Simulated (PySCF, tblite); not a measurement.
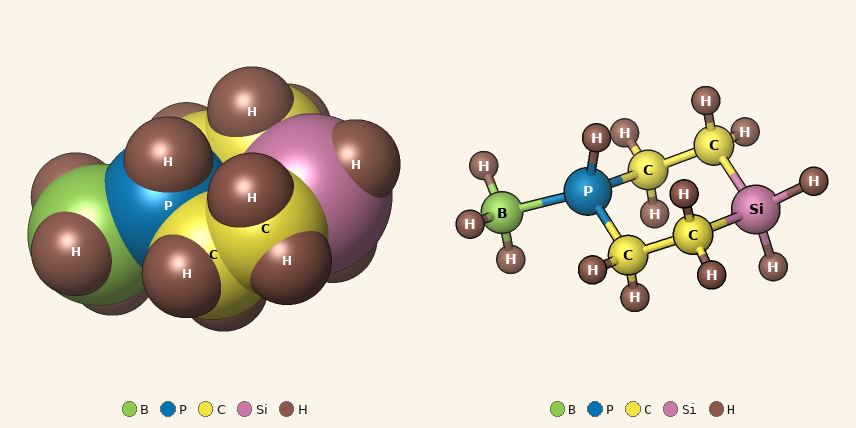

Both panels show the same species.

The computed structure is the end point of a GFN2-xTB optimisation. A GFN2-xTB frequency run at this geometry shows a minimum.

Describe the molecule.

The molecule is C₄H₁₄BPSi. Its SMILES string is `[BH3-][PH+]1CC[SiH2]CC1`. Independent rings (smallest set): 1 of 6 members. Among its groups: Si–H bond, B–H bond. The point group is Cs. Coordination: 1 B tetrahedral; 1 P tetrahedral; 4 C tetrahedral; 1 Si tetrahedral.

The parts below concern this one geometry. Atoms keep their numbers from picture to picture.

## Shape

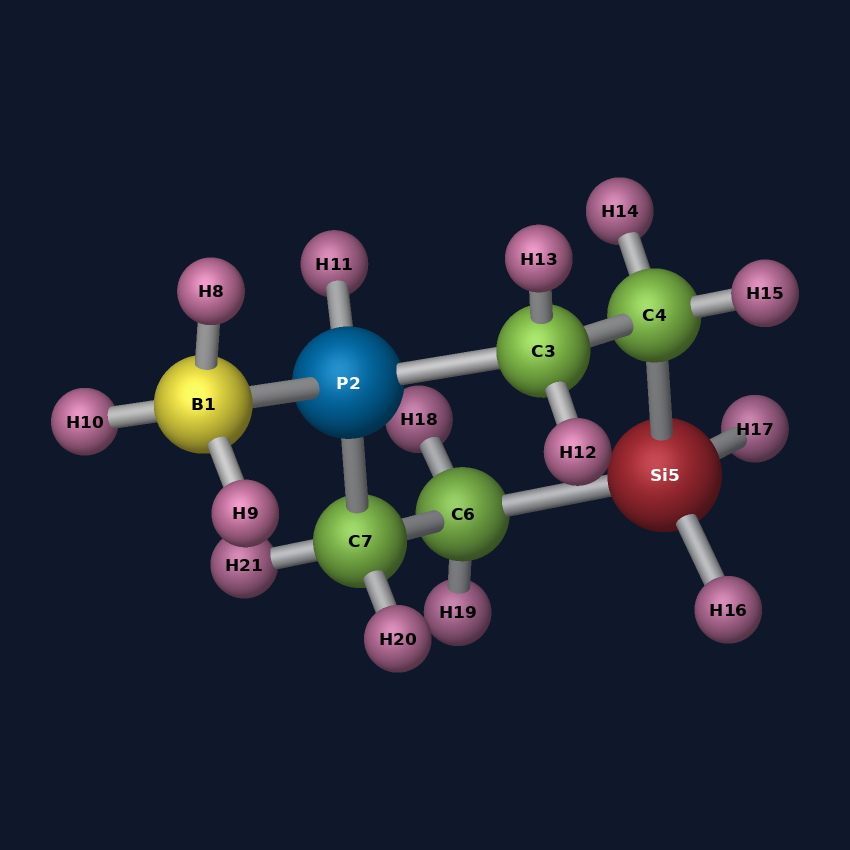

Numbered structure. A GFN2-xTB frequency run at this geometry shows a minimum.

Which atoms are bonded, and how long are the bonds? Leave out bonds to hydrogen.

```
  bond  length (Å)   order
 B1–P2       1.912  single
 P2–C3       1.837  single
 P2–C7       1.837  single
 C3–C4       1.526  single
C4–Si5       1.903  single
Si5–C6       1.902  single
 C6–C7       1.526  single
```

## Electronic properties

A GFN2-xTB frequency run at this geometry shows a minimum. Method: PBE0/pcSseg-1, gas phase (PySCF 2.14.0).

What does the calculation give?

- dipole moment: 5.04 D
- HOMO energy (Kohn–Sham orbital): −8.13 eV
- LUMO energy (Kohn–Sham orbital): 0.47 eV
- HOMO–LUMO gap: 8.60 eV

## Ring current

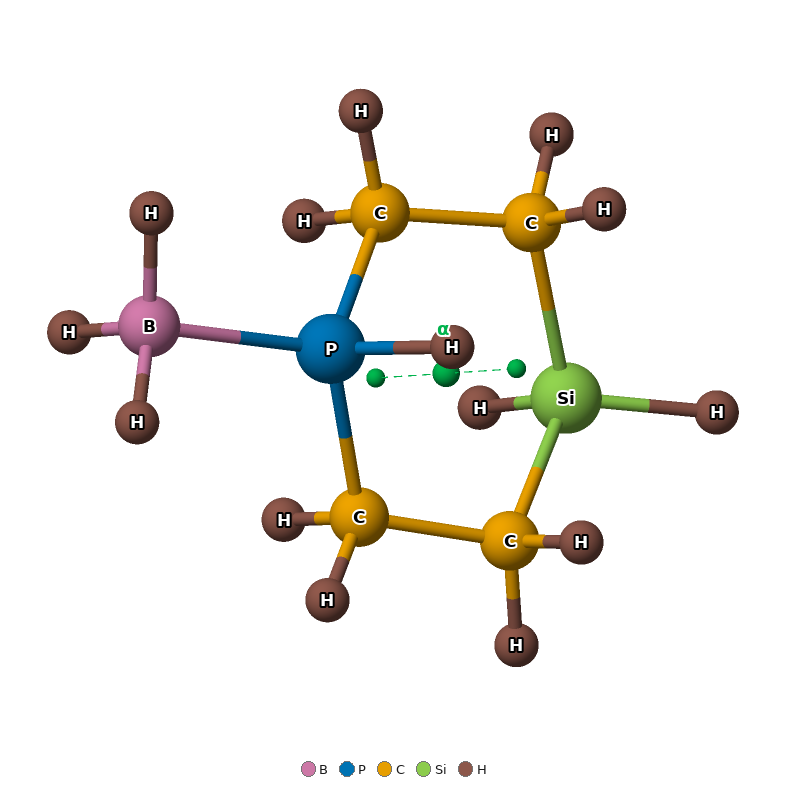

The small points mark where nucleus-independent chemical shifts (NICS) were computed: at the centre of each lettered ring and 1 Å above and below it. A GFN2-xTB frequency run at this geometry shows a minimum. Properties computed with GIAO PBE0/pcSseg-1 NMR shielding, non-relativistic, gas phase (PySCF 2.14.0).

Give NICS(0), NICS(1) and the out-of-plane component NICS(1)zz for each ring (means of the two sides).

| ring | members | NICS(0) | NICS(1) | NICS(1)zz |
| --- | --- | --- | --- | --- |
| α | C4PSi | −1.6 | −1.8 | 4.9 |

Values in ppm.

What do the values say about the ring currents?

Ring α: weak, as in a non-aromatic ring. NICS is one index among several.

## NMR shielding

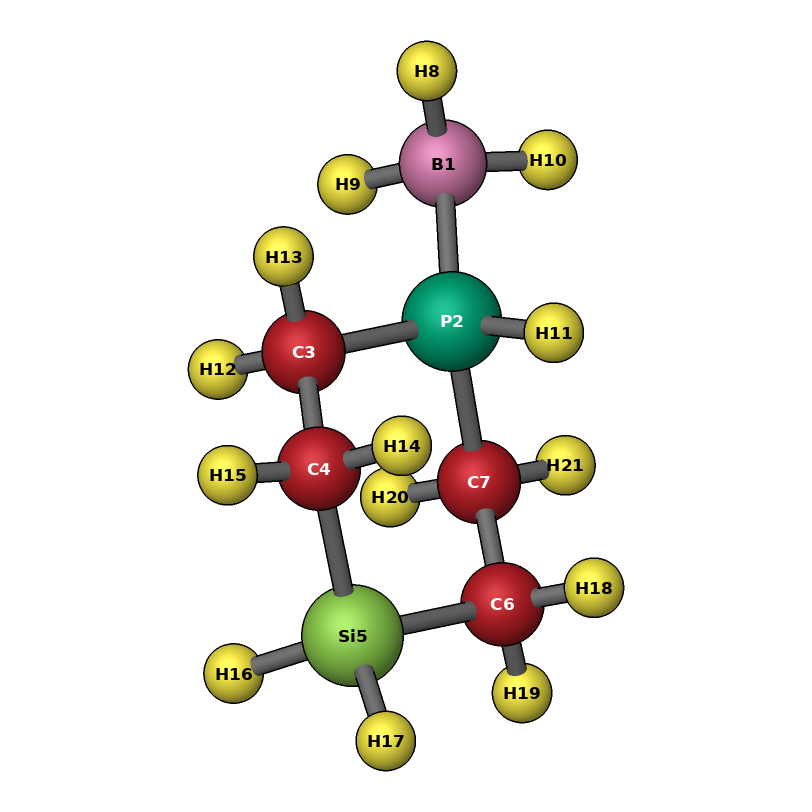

A GFN2-xTB frequency run at this geometry shows a minimum. Properties computed with GIAO PBE0/pcSseg-1 NMR shielding, non-relativistic, gas phase (PySCF 2.14.0). Principal shieldings σ11 ≤ σ22 ≤ σ33, span Ω = σ33 − σ11, skew κ = 3(σiso − σ22)/Ω.

Give the shielding tensors of the P atoms.

```json
{"atom": "P2", "σ11": "275.4", "σ22": "332.1", "σ33": "375.4", "σiso": "327.6", "Ω": "100.0", "κ": "−0.13"}
```

Shieldings and span in ppm.

The geometry is semi-empirical. Around B, P, Si such bond lengths and angles can be off by a tenth of an ångström or more and by several degrees, and values that hang on the shape move with them.

Wall-clock with 21 atoms in the input: PBE0/pcSseg-1 NMR shielding in PySCF, 29 s, on one thread of Arm Neoverse V2. Time covers all that its run computed. The hosts were shared, so the times are rough.
